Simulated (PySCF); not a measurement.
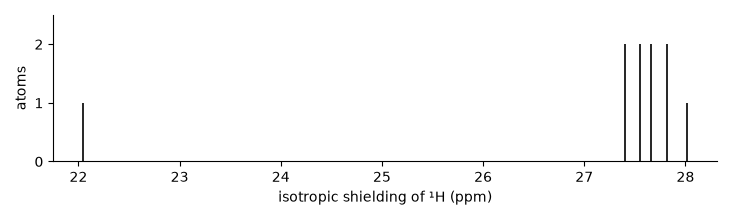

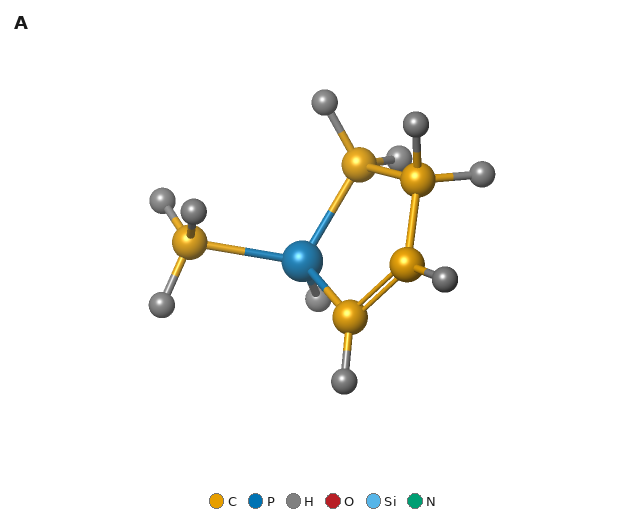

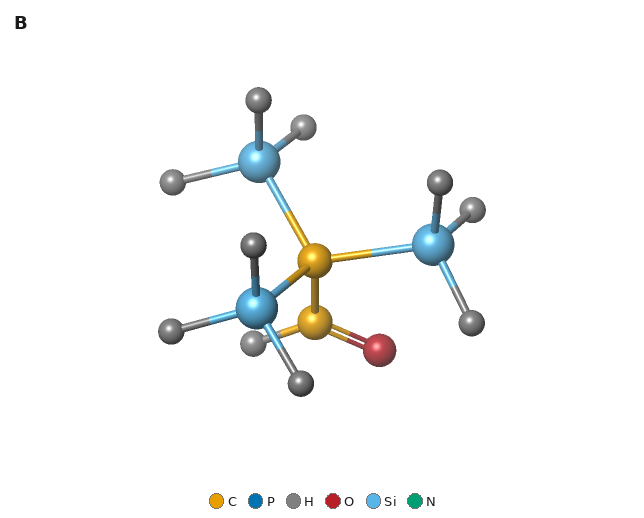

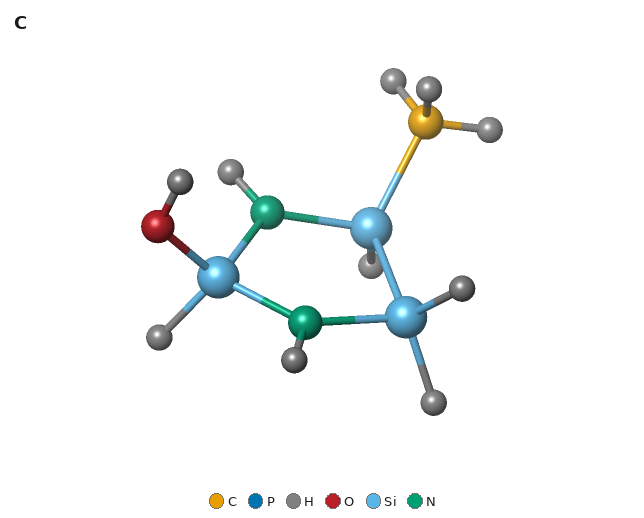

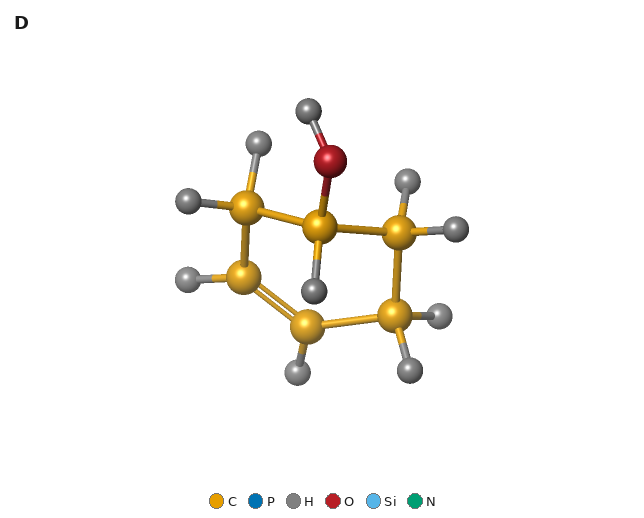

The sticks are computed shieldings of one of the molecules, for one fixed geometry (GFN2-xTB) with near-equal lines merged to their mean. Low shielding means a high chemical shift. Method: GIAO PBE0/pcSseg-1 NMR shielding, non-relativistic, gas phase (PySCF 2.14.0).

Match the spectrum to a structure.

B, `O=CC([SiH3])([SiH3])[SiH3]`. Its 10 H atoms give lines at 22.05, 27.41 (2 atoms), 27.55 (2 atoms), 27.66 (2 atoms), 27.82 (2 atoms), 28.01 ppm.

The geometry is semi-empirical. Around Si such bond lengths and angles can be off by a tenth of an ångström or more and by several degrees, and values that hang on the shape move with them.

Timing: 4 timed runs behind this (PBE0/pcSseg-1 NMR shielding; inputs of 16 to 17 atoms) took 25 to 34 s of wall time each, on one thread of various Arm Neoverse and Intel Xeon processors. The hosts were shared, so the times are rough.
